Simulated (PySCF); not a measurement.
# What a change does: NMR shielding calculation on C3H7NO2

System: C3H7NO2, SMILES CCC[N+](=O)[O-].
Method of the first run: GIAO HF/pcSseg-1 NMR shielding, non-relativistic, gas phase (PySCF 2.14.0).

The geometry comes from this level: PBE0-D3(BJ)/def2-SVP. Text and figures count atoms from 1; the logs count them from 0 in places.

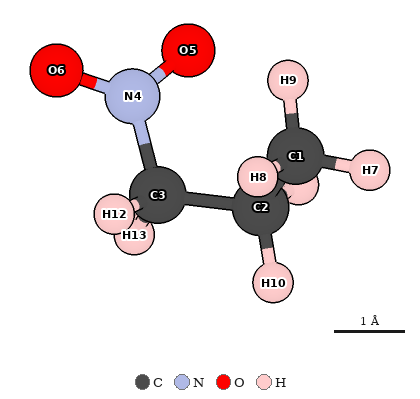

Figure 1. The input geometry (ball-and-stick view, seen at a tilt; atoms are numbered from 1 in the order of the input).

**The input, the first run**
```
{"job": {"kind": "nmr", "xc": "HF", "basis": "pcSseg-1", "pop": false}, "charge": 0, "multiplicity": 1}
C     -1.392705     0.283732     0.560593
C     -0.421603    -0.790801     0.099060
C      0.691813    -0.267158    -0.779513
N      1.597939     0.688079    -0.056261
O      1.792097     0.491221     1.120868
O      2.098052     1.567601    -0.715434
H     -2.211458    -0.154137     1.149626
H     -1.841774     0.816774    -0.292548
H     -0.887968     1.024804     1.198781
H     -0.951667    -1.564176    -0.481052
H      0.028775    -1.297856     0.965591
H      0.336044     0.283268    -1.659903
H      1.359642    -1.073278    -1.120137
```

The first line tells a small driver script what to run in PySCF; the rest is the geometry in Å.

Launched with:
```bash
OMP_NUM_THREADS=1 python <driver script> task.json out
```

Hardware: 1 CPU thread, shared host.

**Output (the first run)**
```
final grid: 104640 points
cycle   1  E = -321.4292972077  dE =  1.485e+00  |g| = 1.126e+00  |ddm| = 3.068e+00
cycle   2  E = -321.5372245668  dE = -1.079e-01  |g| = 9.584e-01  |ddm| = 1.039e+00
cycle   3  E = -321.6856602773  dE = -1.484e-01  |g| = 6.728e-02  |ddm| = 4.802e-01
cycle   4  E = -321.6875483186  dE = -1.888e-03  |g| = 1.822e-02  |ddm| = 9.612e-02
cycle   5  E = -321.6876769698  dE = -1.287e-04  |g| = 5.182e-03  |ddm| = 2.689e-02
cycle   6  E = -321.6876885712  dE = -1.160e-05  |g| = 2.422e-03  |ddm| = 8.890e-03
cycle   7  E = -321.6876901100  dE = -1.539e-06  |g| = 9.758e-04  |ddm| = 3.001e-03
cycle   8  E = -321.6876903818  dE = -2.718e-07  |g| = 3.059e-04  |ddm| = 1.045e-03
cycle   9  E = -321.6876904241  dE = -4.227e-08  |g| = 1.004e-04  |ddm| = 4.277e-04
cycle  10  E = -321.6876904319  dE = -7.845e-09  |g| = 4.389e-05  |ddm| = 1.869e-04
cycle  11  E = -321.6876904334  dE = -1.504e-09  |g| = 1.736e-05  |ddm| = 8.862e-05
cycle  12  E = -321.6876904337  dE = -2.597e-10  |g| = 8.354e-06  |ddm| = 3.918e-05
converged SCF energy = -321.6876904337

GIAO shielding tensors (ppm)
atom      isotropic    diamagn.    paramagn.     s11        s22        s33       span
  0 C      178.647     245.291     -66.644    166.364    178.235    191.343     24.979
  1 C      171.797     245.419     -73.622    164.806    173.137    177.448     12.642
  2 C      117.482     246.369    -128.887     81.328    107.109    164.009     82.681
  3 N     -229.191     310.983    -540.174   -413.387   -366.028     91.843    505.231
  4 O     -337.593     398.310    -735.903   -727.586   -506.688    221.496    949.082
  5 O     -371.293     396.116    -767.409   -762.686   -521.211    170.018    932.704
  6 H       30.450      28.576       1.874     25.756     27.523     38.071     12.316
  7 H       30.953      29.586       1.367     26.560     28.640     37.661     11.101
  8 H       30.485      29.695       0.790     25.739     29.650     36.065     10.325
  9 H       30.505      30.059       0.447     25.825     28.457     37.234     11.408
 10 H       29.196      29.987      -0.791     25.414     26.769     35.405      9.991
 11 H       27.698      29.979      -2.281     24.387     27.393     31.314      6.927
 12 H       27.745      28.703      -0.957     24.711     26.677     31.849      7.138
```

The second run used a changed input.

**The two runs side by side**

```tsv
quantity	the first run	the second run
outcome	converged	converged
total energy (hartree)	−321.687690	−321.023257
HOMO (eV)	−12.35	−6.91
LUMO (eV)	2.62	−3.02
dipole moment (D)	4.31	3.53
shielding of C1 (ppm)	178.6	170.0
shielding of C2 (ppm)	171.8	158.3
shielding of C3 (ppm)	117.5	99.8
shielding of N4 (ppm)	−229.2	−128.3
shielding of O5 (ppm)	−337.6	−307.9
shielding of O6 (ppm)	−371.3	−347.0
shielding of H13 (ppm)	27.7	26.5
SCF iterations	12	15
basis functions	137	137
wall time (shared host)	7.7 s	24 s
```

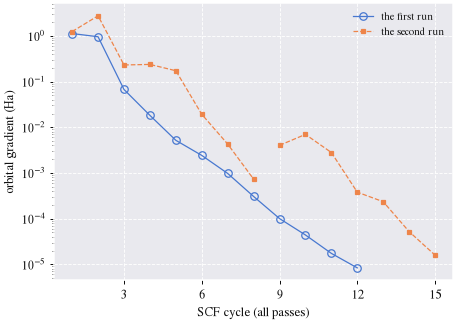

Figure 2. Convergence of the two runs: orbital gradient against the SCF cycle. A break in a curve parts two SCF passes (coarse and final grid). The first run takes 12 cycles in all, and the second run takes 15.

Which change of the input explains these differences?

The change (lines with − go, lines with + come):
```diff
-"xc": "HF"
+"xc": "LDA"
```

The total energies belong to different methods, so their difference says nothing on which is more stable or more accurate. The HOMO goes from −12.35 to −6.91 eV. The LUMO goes from 2.62 to −3.02 eV. The dipole moment goes from 4.31 to 3.53 D. Of all shieldings, the largest change is that of N4, by +100.9 ppm. The method changes from HF to LDA. Exact exchange removes part of the self-interaction error of semilocal functionals, which pushes filled and empty levels apart. The SCF takes 15 iterations against 12.

**Output (the second run)**
```
coarse grid: 10832 points
cycle   1  E = -320.6561510035  dE =  9.442e-01  |g| = 1.244e+00  |ddm| = 3.192e+00
cycle   2  E = -319.6411350999  dE =  1.015e+00  |g| = 2.755e+00  |ddm| = 2.415e+00
cycle   3  E = -320.9294941573  dE = -1.288e+00  |g| = 2.310e-01  |ddm| = 1.720e+00
cycle   4  E = -320.9305816919  dE = -1.088e-03  |g| = 2.376e-01  |ddm| = 3.154e-01
cycle   5  E = -320.9364427203  dE = -5.861e-03  |g| = 1.728e-01  |ddm| = 2.351e-01
cycle   6  E = -320.9422719955  dE = -5.829e-03  |g| = 1.922e-02  |ddm| = 1.203e-01
cycle   7  E = -320.9423459478  dE = -7.395e-05  |g| = 4.286e-03  |ddm| = 1.939e-02
cycle   8  E = -320.9423498039  dE = -3.856e-06  |g| = 7.336e-04  |ddm| = 4.778e-03
final grid: 104640 points
cycle   9  E = -321.0232532246  dE = -3.922e-05  |g| = 4.023e-03  |ddm| = 2.320e-02
cycle  10  E = -321.0232454164  dE =  7.808e-06  |g| = 6.987e-03  |ddm| = 7.981e-03
cycle  11  E = -321.0232556668  dE = -1.025e-05  |g| = 2.801e-03  |ddm| = 6.074e-03
cycle  12  E = -321.0232571827  dE = -1.516e-06  |g| = 3.796e-04  |ddm| = 2.002e-03
cycle  13  E = -321.0232572033  dE = -2.063e-08  |g| = 2.349e-04  |ddm| = 4.567e-04
cycle  14  E = -321.0232572124  dE = -9.120e-09  |g| = 5.204e-05  |ddm| = 1.539e-04
cycle  15  E = -321.0232572129  dE = -4.608e-10  |g| = 1.587e-05  |ddm| = 3.877e-05
converged SCF energy = -321.0232572129

GIAO shielding tensors (ppm)
atom      isotropic    diamagn.    paramagn.     s11        s22        s33       span
  0 C      170.015     248.056     -78.041    153.996    169.281    186.768     32.772
  1 C      158.276     248.207     -89.931    151.274    156.670    166.884     15.610
  2 C       99.793     250.369    -150.576     57.399     90.410    151.571     94.172
  3 N     -128.264     311.212    -439.476   -246.161   -175.108     36.476    282.637
  4 O     -307.915     399.775    -707.691   -697.567   -418.365    192.186    889.753
  5 O     -346.962     397.110    -744.071   -736.284   -424.634    120.033    856.317
  6 H       29.744      28.028       1.716     25.261     27.074     36.895     11.634
  7 H       30.199      29.277       0.923     26.159     27.924     36.515     10.356
  8 H       29.733      29.628       0.105     25.357     29.039     34.803      9.447
  9 H       29.429      29.304       0.125     24.827     27.827     35.633     10.805
 10 H       28.530      29.684      -1.154     24.865     26.311     34.413      9.548
 11 H       26.877      30.272      -3.395     23.655     27.086     29.891      6.236
 12 H       26.490      28.506      -2.016     23.668     25.811     29.992      6.324
```

Hardware for the timed runs behind this: one thread of AMD EPYC 7R43. The machines were shared with other jobs.
